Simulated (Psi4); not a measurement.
**C2H3N (SMILES C=C[N]) at 3 levels**

Aim: a comparison of 3 runs (UHF/3ZaPa-NR, UPBE0/def2-SVP, UPBE/def2-SVPD) of C2H3N. 

Program for the calculation: Psi4 1.11.

1 further run of the same task is left out (set aside as unsound or not needed).

### Step 1. The structure to begin with

C2H3N: 6 atoms, total charge 0, spin state triplet. As SMILES, `C=C[N]`. Geometry: relaxed at GFN2-xTB.

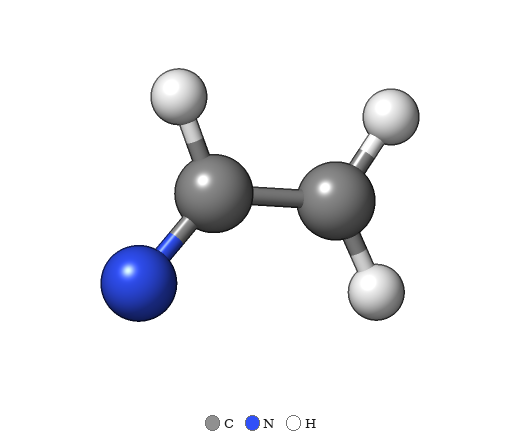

Viewed from a chosen angle; carbon grey, nitrogen blue, hydrogen white.

### Step 2. The charge distribution at UHF/3ZaPa-NR (density fitting) (run 1)

Input file calc.dat:

```
memory 1600 mb

molecule m {
  0 3
  C     -0.445500    -0.098960    -0.560660
  C      0.413230     0.095320     0.516630
  N      0.920770    -0.774650     1.274960
  H     -0.747290    -1.095800    -0.827230
  H     -0.816850     0.729400    -1.134860
  H      0.675640     1.144680     0.731170
  symmetry c1
}

set globals {
  basis     3ZaPa-NR
  reference uhf
}

energy_value, wavefunction = energy("scf", return_wfn=True)
oeprop(wavefunction, "MULTIPOLE(3)", "MBIS_CHARGES", "DIPOLE")
print_variables()
```

The run is started by

```
$ psi4 calc.dat calc.out -n 1
```

calc.out:

```text
[...]
  Running in c1 symmetry.
[...]
  Nuclear repulsion =   58.886400783992606
[...]
  Multiplicity = 3
[...]
  Nalpha       = 12
  Nbeta        = 10
[...]
    Number of basis functions: 171
[...]
   @DF-UHF iter   1:  -131.80600153965725   -9.62764e-01   1.97190e-03 DIIS/ADIIS
[...]
   @DF-UHF iter  11:  -131.92103864196991   -1.87245e-07   6.57434e-07 DIIS
[...]
   @S^2 Observed:                2.226732524E+00
[...]
    Orbital Energies [Eh]
    ---------------------
    Alpha Occupied:
       1A    -15.608524     2A    -11.263356     3A    -11.258672
       4A     -1.268010     5A     -1.026242     6A     -0.773953
       7A     -0.683972     8A     -0.615880     9A     -0.564293
      10A     -0.562558    11A     -0.462111    12A     -0.404977
    Alpha Virtual:
      13A      0.029447    14A      0.039055    15A      0.046997
      16A      0.100646    17A      0.101919    18A      0.113527
      19A      0.115677    20A      0.135230    21A      0.144664
      22A      0.156311    23A      0.168878    24A      0.174226
      25A      0.200388    26A      0.205702    27A      0.223283
[...]
  @DF-UHF Final Energy:  -131.92103864196991
   => Energetics <=
    Nuclear Repulsion Energy =             58.8864007839926060
    One-Electron Energy =                -294.0497813751261447
    Two-Electron Energy =                 103.2423419491636309
    Total Energy =                       -131.9210386419699148
  UHF NO Occupations:
  HONO-2 :   10  A 1.8950501
  HONO-1 :   11  A 1.0000000
[...]
 Multipole Moments:
 ------------------------------------------------------------------------------------
     Multipole            Electronic (a.u.)      Nuclear  (a.u.)        Total (a.u.)
 ------------------------------------------------------------------------------------
 L = 1.  Multiply by 2.5417464519 to convert [e a0] to [Debye]
 Dipole X            :          1.1834324           -1.6307333           -0.4473010
 Dipole Y            :         -0.8400013            1.4239782            0.5839769
 Dipole Z            :          1.6157418           -2.2591183           -0.6433765
 Magnitude           :                                                    0.9772618
[...]
```

It took 12 s on 1 thread of AMD EPYC 7R43 (Zen 3), shared host; peak memory 0.39 GiB.

Atomic charges (e):

| atom | MBIS |
| --- | --- |
| C1 | -0.321 |
| C2 | +0.124 |
| N3 | -0.234 |
| H4 | +0.163 |
| H5 | +0.160 |
| H6 | +0.108 |

### Step 3. The energy at UPBE0/def2-SVP (run 2)

Input file input.in:

```
memory 1.6 GB

molecule molecule1 {
  0 3
  C
  C 1 r2
  N 2 r3 1 a3
  H 1 r4 2 a4 3 d4
  H 1 r5 4 a5 2 d5
  H 2 r6 3 a6 1 d6

  r2 = 1.3913
  r3 = 1.260757
  a3 = 128.15921
  r4 = 1.075094
  a4 = 119.65147
  d4 = -0.09922
  r5 = 1.074145
  a5 = 119.04238
  d5 = -179.93483
  r6 = 1.102743
  a6 = 116.34772
  d6 = 179.7299
  symmetry c1
  no_reorient
  no_com
}

set basis def2-SVP
set reference uks
set puream true
set e_convergence 1e-09
set d_convergence 1e-08
set scf_type pk
set dft_radial_points 99
set dft_spherical_points 590
set maxiter 200

E, wfn = energy("pbe0", return_wfn=True)
oeprop(wfn, "LOWDIN_CHARGES", "MULLIKEN_CHARGES", "MAYER_INDICES", title="PBE0")
```

The run is started by

```
$ psi4 input.in input.out -n 1
```

input.out (excerpt; [...] marks lines left out):

```text
[...]
  Running in c1 symmetry.
[...]
  Nuclear repulsion =   58.886406253516689
[...]
  Multiplicity = 3
[...]
  Nalpha       = 12
  Nbeta        = 10
[...]
    Number of basis functions: 57
[...]
   @UKS iter   1:  -132.26579361012176   -4.63369e-01   7.80766e-03 ADIIS/DIIS
[...]
   @UKS iter  14:  -132.39115896978578   -4.26326e-13   9.27188e-09 DIIS
[...]
   @S^2 Observed:                2.049509916E+00
[...]
  @UKS Final Energy:  -132.39115896978578
   => Energetics <=
    Nuclear Repulsion Energy =             58.8864062535166894
    One-Electron Energy =                -294.1295347029458753
    Two-Electron Energy =                 116.9903393121292652
    DFT Exchange-Correlation Energy =     -14.1383698324858695
    Empirical Dispersion Energy =           0.0000000000000000
    VV10 Nonlocal Energy =                  0.0000000000000000
    Total Energy =                       -132.3911589697857778
[...]
 Multipole Moments:
 ------------------------------------------------------------------------------------
     Multipole            Electronic (a.u.)      Nuclear  (a.u.)        Total (a.u.)
 ------------------------------------------------------------------------------------
 L = 1.  Multiply by 2.5417464519 to convert [e a0] to [Debye]
 Dipole X            :          0.0035841           -0.0049484           -0.0013642
 Dipole Y            :         -1.1029954            1.8035478            0.7005524
 Dipole Z            :          1.8557811           -2.5569144           -0.7011333
 Magnitude           :                                                    0.9911425
[...]
  Mulliken Charges: (a.u.)
   Center  Symbol    Alpha    Beta     Spin     Total
       1     C     3.46457  2.56392  0.90065 -0.02848
       2     C     2.83894  3.23546 -0.39653 -0.07440
       3     N     4.27350  2.82651  1.44699 -0.10001
       4     H     0.44758  0.48393 -0.03636  0.06849
       5     H     0.44920  0.48408 -0.03488  0.06672
       6     H     0.52622  0.40610  0.12012  0.06768
   Total alpha = 12.00000, Total beta = 10.00000, Total charge =  0.00000
  Lowdin Charges: (a.u.)
   Center  Symbol    Alpha    Beta     Spin     Total
[...]
```

It took 20 s on 1 thread of AMD EPYC 7R43 (Zen 3), shared host; peak memory 0.75 GiB.

### Step 4. Energy and gradient at UPBE/def2-SVPD (run 3)

Input file job.json:

```json
{
 "schema_name": "qcschema_input",
 "schema_version": 1,
 "molecule": {
  "schema_name": "qcschema_molecule",
  "schema_version": 2,
  "symbols": ["C", "C", "N", "H", "H", "H"],
  "geometry": [-0.84187299, -0.1870073, -1.05949385, 0.78089153, 0.18012869, 0.97628921, 1.74000312, -1.46387634, 2.40932522, -1.41217344, -2.07076189, -1.56323814, -1.54362278, 1.37836624, -2.14457459, 1.27677456, 2.1631317, 1.38171105],
  "molecular_charge": 0,
  "molecular_multiplicity": 3,
  "fix_symmetry": "c1"
 },
 "driver": "gradient",
 "model": {
  "method": "pbe",
  "basis": "def2-SVPD"
 },
 "keywords": {
  "reference": "uks",
  "puream": true,
  "e_convergence": 1e-09,
  "d_convergence": 1e-08,
  "scf_type": "pk",
  "dft_radial_points": 99,
  "dft_spherical_points": 590,
  "maxiter": 200,
  "scf_properties": ["LOWDIN_CHARGES", "QUADRUPOLE", "WIBERG_LOWDIN_INDICES"]
 }
}
```

The run is started by

```
$ psi4 --qcschema job.json -n 1 --memory 1600MB
```

stdout (excerpt; [...] marks lines left out):

```text
[...]
  Running in c1 symmetry.
[...]
  Nuclear repulsion =   58.886400840783978
[...]
  Multiplicity = 3
[...]
  Nalpha       = 12
  Nbeta        = 10
[...]
    Number of basis functions: 84
[...]
   @UKS iter   1:  -132.16272609897658   -2.55599e-01   7.33690e-03 ADIIS/DIIS
[...]
   @UKS iter  13:  -132.38646836523790   -1.81899e-12   4.22132e-09 DIIS
[...]
   @S^2 Observed:                2.021243550E+00
[...]
  @UKS Final Energy:  -132.38646836523790
   => Energetics <=
    Nuclear Repulsion Energy =             58.8864008407839776
    One-Electron Energy =                -294.0532506925586631
    Two-Electron Energy =                 121.3696818875020114
    DFT Exchange-Correlation Energy =     -18.5893004009652358
    Empirical Dispersion Energy =           0.0000000000000000
    VV10 Nonlocal Energy =                  0.0000000000000000
    Total Energy =                       -132.3864683652379028
[...]
 Multipole Moments:
 ------------------------------------------------------------------------------------
     Multipole            Electronic (a.u.)      Nuclear  (a.u.)        Total (a.u.)
 ------------------------------------------------------------------------------------
 L = 1.  Multiply by 2.5417464519 to convert [e a0] to [Debye]
 Dipole X            :          1.1563672           -1.6307333           -0.4743661
 Dipole Y            :         -0.8021229            1.4239782            0.6218553
 Dipole Z            :          1.5762990           -2.2591183           -0.6828193
 Magnitude           :                                                    1.0382530
 L = 2.  Multiply by 1.3450342976 to convert [e a0^2] to [Debye ang]
 Quadrupole XX       :        -44.7761310           30.5634487          -14.2126823
 Quadrupole XY       :          9.4657345           -8.5263991            0.9393354
[...]
  -Total Gradient:
     Atom            X                  Y                   Z
    ------   -----------------  -----------------  -----------------
       1        0.003535244475     0.005890728759     0.003923624081
       2        0.006793889947    -0.029020386448     0.011779540738
       3       -0.016604240178     0.032017374911    -0.025041903974
       4        0.005055206894     0.015094262090     0.004705505688
       5        0.005151798441    -0.013062228155     0.008188285936
       6       -0.003932412781    -0.010918654256    -0.003555823667
[...]
```

The result, in JSON:

```text
{
 "driver": "gradient",
 "model": {
  "method": "pbe",
  "basis": "def2-SVPD"
 },
 "success": true,
 "return_result": [0.0035352444751768908, 0.005890728758897006, 0.003923624080630864, 0.006793889947269788, -0.029020386447554447, 0.011779540737702321, -0.01660424017764414, 0.032017374910995544, -0.02504190397403433, 0.005055206893951364, 0.015094262090467714, 0.004705505688140925, 0.005151798441422509, -0.013062228155398092, 0.008188285936209544, -0.0039324127805275, -0.010918654256088012, -0.003555823666558086],
 "properties": {
  "calcinfo_nbasis": 84,
  "calcinfo_nmo": 84,
  "calcinfo_nalpha": 12,
  "calcinfo_nbeta": 10,
  "calcinfo_natom": 6,
  "nuclear_repulsion_energy": 58.88640084078398,
  "return_energy": -132.3864683652379,
  "return_gradient": [0.0035352444751768908, 0.005890728758897006, 0.003923624080630864, 0.006793889947269788, -0.029020386447554447, 0.011779540737702321, -0.01660424017764414, 0.032017374910995544, -0.02504190397403433, 0.005055206893951364, 0.015094262090467714, 0.004705505688140925, 0.005151798441422509, -0.013062228155398092, 0.008188285936209544, -0.0039324127805275, -0.010918654256088012, -0.003555823666558086],
  "scf_one_electron_energy": -294.05325069255866,
  "scf_two_electron_energy": 121.36968188750201,
  "scf_xc_energy": -18.589300400965236,
  "scf_dipole_moment": [-0.47436608811238967, 0.6218553090095303, -0.682819277839581],
  "scf_total_energy": -132.3864683652379,
  "scf_total_gradient": [0.0035352444751768908, 0.005890728758897006, 0.003923624080630864, 0.006793889947269788, -0.029020386447554447, 0.011779540737702321, -0.01660424017764414, 0.032017374910995544, -0.02504190397403433, 0.005055206893951364, 0.015094262090467714, 0.004705505688140925, 0.005151798441422509, -0.013062228155398092, 0.008188285936209544, -0.0039324127805275, -0.010918654256088012, -0.003555823666558086],
  "scf_iterations": 13
 }
}
```

Wall time 35 s (1 thread of AMD EPYC 7R43 (Zen 3), shared host); peak memory 0.7 GiB.

### Step 5. Overview of the runs

| run | level | task | integrals | energy (Eh) | dipole moment (D) | HOMO energy (eV) | LUMO energy (eV) | wall time |
| --- | --- | --- | --- | --- | --- | --- | --- | --- |
| 1 | UHF/3ZaPa-NR (density fitting) | properties | df | -131.921039 | 2.48 | -11.02 | 0.78 | 12 s |
| 2 | UPBE0/def2-SVP | energy | pk | -132.391159 | 2.52 | -7.28 | -2.61 | 20 s |
| 3 | UPBE/def2-SVPD | gradient | pk | -132.386468 | 2.64 | -6.05 | -4.13 | 35 s |

### Step 6. Outcome

```
                                 quantity          value
                      run 3: total energy  -132.38647 Eh
                     run 3: dipole moment         2.64 D
run 3: HOMO energy (highest over α and β)       -6.05 eV
 run 3: LUMO energy (lowest over α and β)       -4.13 eV
                              run 3: ⟨S²⟩          2.021
          run 3: largest force on an atom     2.258 eV/Å
```

**Reading.** The dipole moment (its size) runs from 2.48 D (UHF/3ZaPa-NR) to 2.64 D (UPBE/def2-SVPD). The two ends differ in method and basis. Totals of different functionals can't be ranked against each other. Spin contamination of the reference: run 1 ⟨S²⟩ = 2.23. All runs together took 66 s, the longest 35 s.
